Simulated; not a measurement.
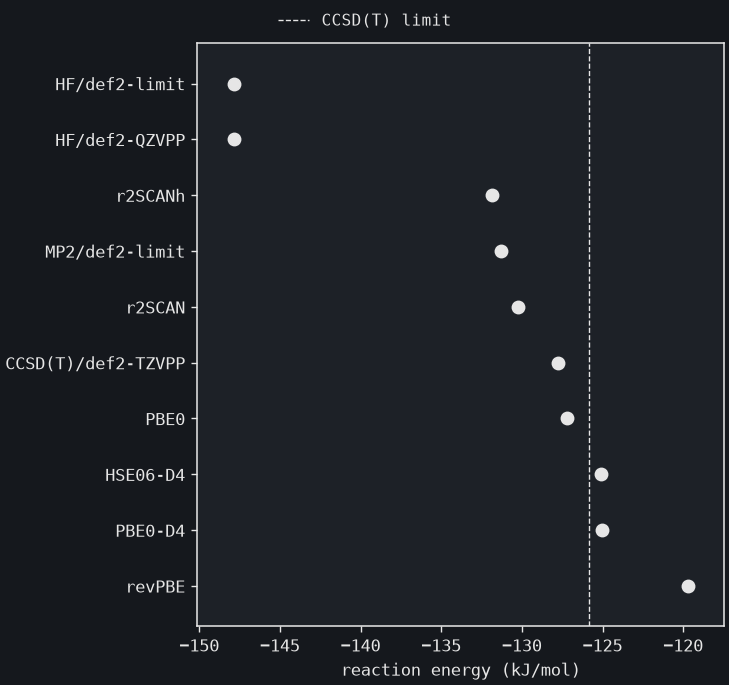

Electronic reaction energy of C₂H₇B₂ClO (CCB(O)BCl) + NH₃ (N) → C₂H₈BNO (CCB(N)O) + BH₂Cl (BCl) (SMILES in brackets) at several levels (functionals in def2-TZVPP unless a basis is named), isolated molecules at PBE0-D4 triple-zeta geometries, minima by their frequencies, no zero-point or thermal terms. The line is frozen-core CCSD(T) at the basis limit (MP2 extrapolated from triple and quadruple zeta, plus CCSD(T) less MP2 in a smaller set). No dispersion term is added to r2SCANh, r2SCAN, PBE0 and revPBE. The distance of CCSD(T)/def2-TZVPP to the limit includes basis error.

Q: Which level comes closest to the line (CCSD(T) limit), and which misses most?

A: Closest HSE06-D4 (−125.1 kJ/mol) and PBE0-D4 (−125.1 kJ/mol), against −125.9 kJ/mol; farthest HF/def2-limit (−147.9 kJ/mol).

Q: Give the values.

A:
| level | kJ/mol | less CCSD(T) limit |
| --- | --- | --- |
| HF/def2-limit | −147.9 | −22.0 |
| HF/def2-QZVPP | −147.8 | −22.0 |
| r2SCANh | −131.9 | −6.0 |
| MP2/def2-limit | −131.3 | −5.4 |
| r2SCAN | −130.3 | −4.4 |
| CCSD(T)/def2-TZVPP | −127.7 | −1.9 |
| PBE0 | −127.2 | −1.4 |
| HSE06-D4 | −125.1 | 0.8 |
| PBE0-D4 | −125.1 | 0.8 |
| revPBE | −119.7 | 6.2 |
| CCSD(T) limit | −125.9 | 0.0 |

Note: one conformer of each flexible molecule.
